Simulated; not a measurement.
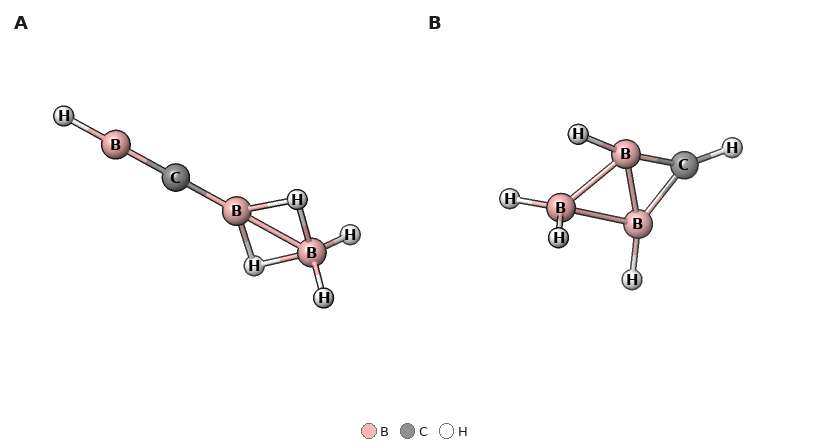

2 stationary structures of one formula. Geometries: PBE0-D4/def2-TZVP. Electronic energies: PBE0-D4/def2-TZVP, without zero-point energy. No frequency run is at hand to confirm each as a minimum. Each is one conformer, not always the lowest.

Which structure is the most stable?

B is lowest; A lies 1.590 eV above it.

Give E(B) − E(A) in eV at these levels too: PBE0-D4/def2-TZVP; r2SCAN-D4/def2-TZVPP; PBE0-D4/def2-TZVPP; ωB97M-V/def2-TZVPP; PBE-D4/def2-TZVPP; B3LYP-D4/def2-TZVPP; RHF-CCSD(T) (frozen core)/def2-TZVPP.

```json
{"level": "PBE0-D4/def2-TZVP", "E(B) − E(A) (eV)": "−1.590"}
{"level": "r2SCAN-D4/def2-TZVPP", "E(B) − E(A) (eV)": "−1.449"}
{"level": "PBE0-D4/def2-TZVPP", "E(B) − E(A) (eV)": "−1.590"}
{"level": "ωB97M-V/def2-TZVPP", "E(B) − E(A) (eV)": "−1.556"}
{"level": "PBE-D4/def2-TZVPP", "E(B) − E(A) (eV)": "−1.410"}
{"level": "B3LYP-D4/def2-TZVPP", "E(B) − E(A) (eV)": "−1.281"}
{"level": "RHF-CCSD(T) (frozen core)/def2-TZVPP", "E(B) − E(A) (eV)": "−1.440"}
```

Timing: 14 timed runs behind this (inputs of 9 atoms) took 2 to 40 s of wall time each (median 3.5 s), on 2 threads of Arm Neoverse V1. For example: PBE-D4/def2-TZVPP (2 runs), 2 s each; CCSD(T)/def2-TZVPP (2 runs), 37 to 40 s each. This isn't a like-for-like benchmark. The hosts were shared with other jobs. The program was a development build.
